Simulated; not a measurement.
# Single-point calculation, with input and output: Ni

System: Ni (Fm-3m, 3 atoms in the cell).
Method: DFT, PBEsol, all-electron LAPW.

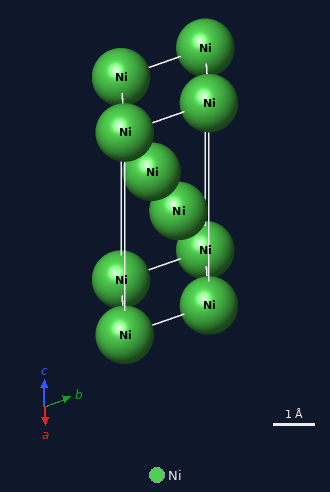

The structure as given in the input (spheres-only view of the cell of the calculation, seen at an oblique angle).

### Input file
```yaml
crystal:
  lattice:
    - [0.0, 1.7322454575, -1.7322454575]
    - [-1.7322454575, 0.0, 1.7322454575]
    - [3.464490915, 3.464490915, 3.464490915]
  atoms:
    - { symbol: Ni, position: [0.0, 0.0, 0.0], spin: 1.0 }
    - { symbol: Ni, position: [0.333333333, 0.666666667, 0.333333333], spin: 1.0 }
    - { symbol: Ni, position: [0.666666667, 0.333333333, 0.666666667], spin: 1.0 }
magnetization:
  spin_polarized: true
kpoints:
  mp_grid: { grid: [15, 15, 6] }
scf:
  occupations: { method: fermi_dirac, width: 0.3 }
  n_extra_bands: 0
  max_iter: 50
hamiltonian:
  xc: pbesol
  pseudopotentials: { kind: all_electron, lapw: { basis_error: 0.001 } }
output:
  forces: true
  stress: true
  eigenvalues: true
```

Run on 4 threads of Intel Xeon (Sapphire Rapids), 64 GiB of memory available, shared host.

Launch command:
```bash
dft run input.yaml --threads 4 --pin off --max-ram 12288MiB --backend cpu --events-out ev --progress --plain --runs-dir out
```

### The program's output
```
Error: inconsistent input (scf.n_extra_bands): n_bands = 27 cannot host the net starting moment |Σ_I m_I| = 3.0000 μB: with N_el = 54 the majority spin channel must hold (N_el + |M|)/2 = 28.5000 electrons at no more than one per band — at least 29 bands (27 bands cap the reachable moment at 2·n_bands − N_el = 0.0000 μB); raise scf.n_extra_bands until at least 29 bands are solved (omitted, it auto-derives to 36)
```

### What the run reported

```tsv
quantity	value
outcome	refused by the program
space group (tolerance 0.01 Å)	Fm-3m (225)
```

### What went wrong

A setting was made wrong on purpose: too few bands (`scf.n_extra_bands` and `scf.occupations`). Smearing needs empty bands above the Fermi level. The program refused the input: “inconsistent input (scf.n_extra_bands): n_bands = 27 cannot host the net starting moment |Σ_I m_I| = 3.0000 μB: with N_el = 54 the majority spin channel must hold (N_el + |M|)/2 = 28.5000 electrons at no more than one per band — at least 29 bands (27 bands cap the reachable moment at 2·n_bands − N_el = 0.0000 μB) …”

The run behind this (3 atoms in its input) lasted 0.11 s of wall time on 4 threads of Intel Xeon Platinum 8488C (Sapphire Rapids). The machine was shared, so the time is rough. The program was a development build.
